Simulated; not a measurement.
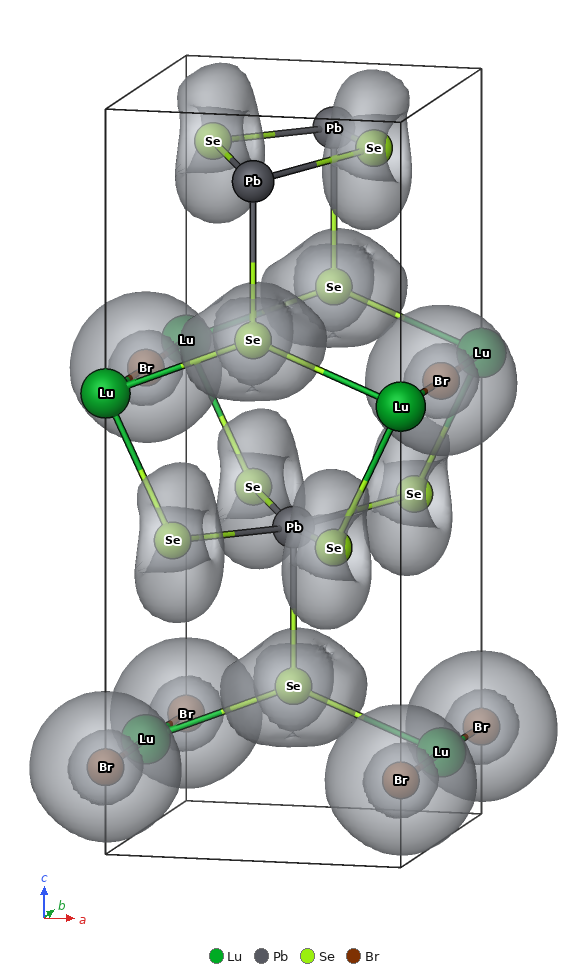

Figure. LuPbSe3Br. Isosurface of the ELF at 0.75 (grey), seen slightly off an axis. Core shells and regions of very low density are left out. Sticks mark near contacts.

Space group Amm2; a generated structure, not necessarily the stable one.

Theory: DFT PBE, scalar-relativistic, plane waves, PAW.

In a PAW calculation such maps are meaningful between the atoms, not at the nuclei.

Input file:

```
crystal:
  lattice:
    - [5.2813641198, 0.0, 0.0]
    - [0.0, 2.7894486266, 6.5504742244]
    - [0.0, -2.7894486266, 6.5504742244]
  atoms:
    - { symbol: Lu, position: [0.0, 0.6184815277, 0.6184815277] }
    - { symbol: Pb, position: [0.5, 0.9118586269, 0.9118586269] }
    - { symbol: Se, position: [0.7726055065, 0.4252911092, 0.4252911092] }
    - { symbol: Se, position: [0.2273944935, 0.4252911092, 0.4252911092] }
    - { symbol: Se, position: [0.5, 0.6985178671, 0.6985178671] }
    - { symbol: Br, position: [0.0, 0.1170382899, 0.1170382899] }
basis:
  ecutwfc: 420
kpoints:
  mp_grid: { grid: [8, 8, 8] }
  band_path:
    path:
      - [[0.0, 0.0, 0.0], [0.0, 0.5, 0.5], [0.0, 0.70466525, 0.29533475]]
      - [[0.0, 0.29533475, -0.29533475], [0.0, 0.0, 0.0], [0.5, 0.0, 0.0], [0.5, 0.29533475, -0.29533475]]
      - [[0.5, 0.70466525, 0.29533475], [0.5, 0.5, 0.5], [0.0, 0.5, 0.5]]
      - [[0.0, 0.0, 0.0], [0.0, 0.5, 0.0], [0.5, 0.5, 0.0], [0.5, 0.0, 0.0], [0.5, 0.5, 0.5]]
    npoints: 14
hamiltonian:
  xc: pbe
scf:
  occupations: { method: gaussian, width: 0.02 }
  n_extra_bands: 15
output:
  forces: true
  stress: true
  eigenvalues: true
  populations: true
  dos: { projected: true, de: 0.02, nscf_kmesh: { grid: [10, 10, 10] } }
  bader: true
  write_density: true
  write_potential: true
  elf: true
  volumetric_format: npy
```

Command:

```sh
dft run input.yaml --threads 1 --pin off --max-ram 2560MiB --backend cpu --events-out ev --progress --plain --runs-dir out
```

Below, planes, directions and counts refer to the conventional cell (a = 5.28 Å, b = 5.58 Å, c = 13.10 Å, α = 90.00°, β = 90.00°, γ = 90.00°).

### Describe the localisation domains.

The ELF exceeds this value in two regions wrapped around Br (the valence shell of each) and six regions wrapped around Se (the valence shell of each), counted in one cell of 12 atoms. Any copies at cell faces, edges or corners count once.

Values along some short contacts:
Se–Se (2.40 Å): the ELF peaks at about 0.65 between the atoms. Lu–Br (2.79 Å): the ELF is about 0.30 at the midpoint; no shared electron pair shows on this line.

### Which way does charge flow, and how much by Bader's partition?

Electrons move from Lu and Pb towards Se and Br. Bader charges: Lu +1.86, Pb +0.92, Se −1.05 to −0.51 and Br −0.71 e.

Time and hardware: the PBE single point behind this (6 atoms in its input) took 9.7 min of wall time on one thread of Arm Neoverse V1, with a peak memory of 1.6 GiB. The host was shared, so the time is rough. The program was a development build.
